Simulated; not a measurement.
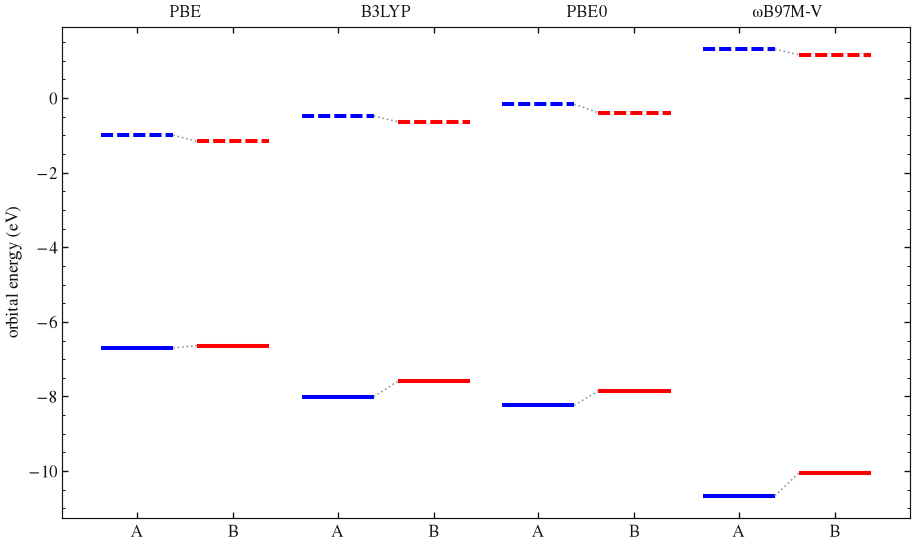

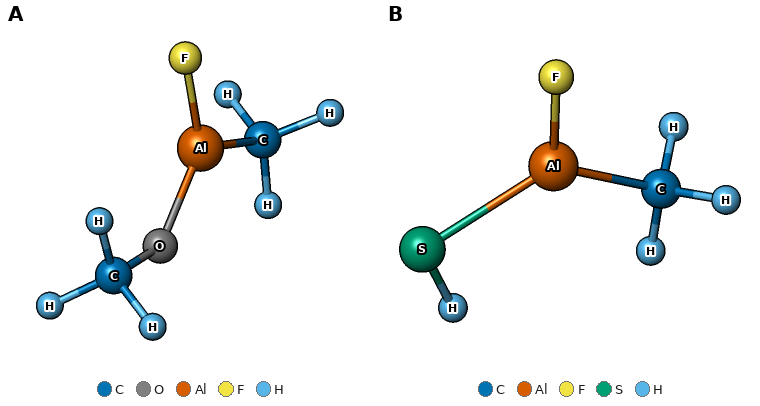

One change: A, C₂H₆AlFO (SMILES C[O][Al]([CH3])[F]), becomes B, CH₄AlFS (SMILES [CH3][Al]([F])[SH]). CH₃O (bound through O) on Al is replaced by SH. HOMO (solid) and LUMO (dashed) computed in def2-TZVPP at PBE0-D4/def2-TZVP geometries, both minima by their frequencies, gas phase. Empty levels above zero depend strongly on the basis.

**What does the change do to HOMO and LUMO?**

PBE: the HOMO rises by 0.06 eV, the LUMO falls by 0.17 eV, and the separation goes from 5.71 to 5.47 eV. B3LYP: the HOMO rises by 0.42 eV, the LUMO falls by 0.15 eV, and the separation goes from 7.53 to 6.96 eV. PBE0: the HOMO rises by 0.38 eV, the LUMO falls by 0.23 eV, and the separation goes from 8.07 to 7.46 eV. ωB97M-V: the HOMO rises by 0.62 eV, the LUMO falls by 0.15 eV, and the separation goes from 11.98 to 11.21 eV.

**Do the functionals agree on the effect?**

They agree on the direction for both levels; the HOMO shift lies between 0.06 and 0.62 eV and the LUMO shift between −0.23 and −0.15 eV, while the separations themselves differ by up to 6.3 eV between functionals.

Note: one conformer of each flexible molecule.
